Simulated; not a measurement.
## Electronic structure of CH2AlF2 (SMILES [CH2+][Al]([F])[F]) (charge +1) in real space

```xyz
6

C    -0.2761    0.6011   -0.7763
Al   -0.1639   -0.1974    0.9549
F    -1.5928    0.6191    0.3069
F     0.2121   -0.9409    2.3348
H    -0.6674    0.0747   -1.6471
H    -0.0763    1.6577   -0.9554
```

Geometry: B3LYP/6-31G*.

Theory: isolated molecule in a Gaussian basis; Kohn-Sham density functional theory, functional PBE0.

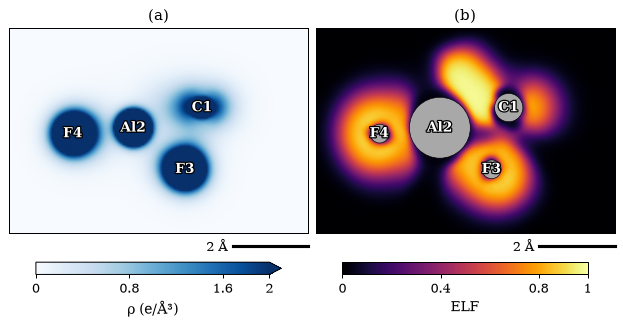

Figure 1. (a) electron density; (b) ELF on the plane of atoms C1, Al2 and F4. Grey discs cover the atomic cores in the ELF map.

Interpret the plot.

Atoms in the plane: C, Al and F.
Al–F (1.61 Å): ρ at the midpoint is about 1 e/Å³; the ELF peaks at about 0.85 in the valence shell of F, 0.5 Å from its nucleus, and is about 0.30 at the midpoint.
C–Al (1.91 Å): the density is about 0.71 e/Å³ at the midpoint; the ELF peaks at about 0.95 in the valence shell of C, 0.7 Å from its nucleus, and is about 0.75 at the midpoint.
Al–F (1.77 Å): ρ at the midpoint is about 0.68 e/Å³; the ELF peaks at about 0.85 in the valence shell of F, 0.5 Å from its nucleus, and is about 0.35 at the midpoint.
The ELF also peaks beside F3 and F4, away from the bonds: lone-pair regions.

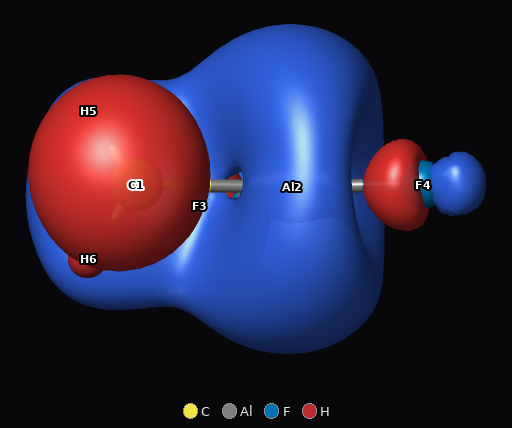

Figure 2. One frontier orbital at ±0.08 Å⁻³ᐟ² (blue and red are the two phases), seen from one side.

Which orbital is it: HOMO or LUMO?

The LUMO, at −8.14 eV. Its weight (Hirshfeld) is mainly on C1 (about 40 %), Al2 (about 35 %) and F3 (about 10 %).

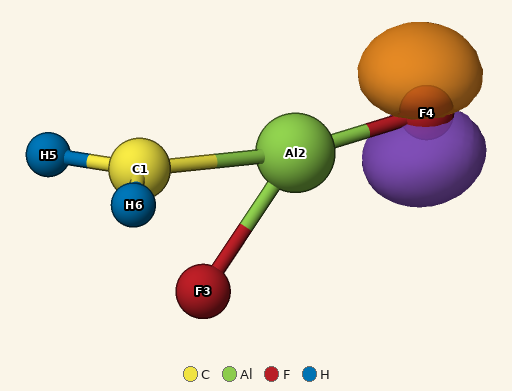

Figure 3. The HOMO−1 at ±0.3 Å⁻³ᐟ² (orange and purple are the two phases), seen at a tilt.

What is the character of this orbital?

By Hirshfeld shares it lies mainly on F4 (about 90 %); largely a lone pair of F4. Its energy is −17.92 eV.

Cost: the run behind this (6 atoms in its input) took 11 s on one thread of AMD EPYC (Zen 3). Launch command: `dft run input.yaml --threads 1 --pin off --max-ram 2610MiB --events-out events.jsonl --progress --plain --runs-dir runs`. The host was shared with other jobs. The program was a development build.
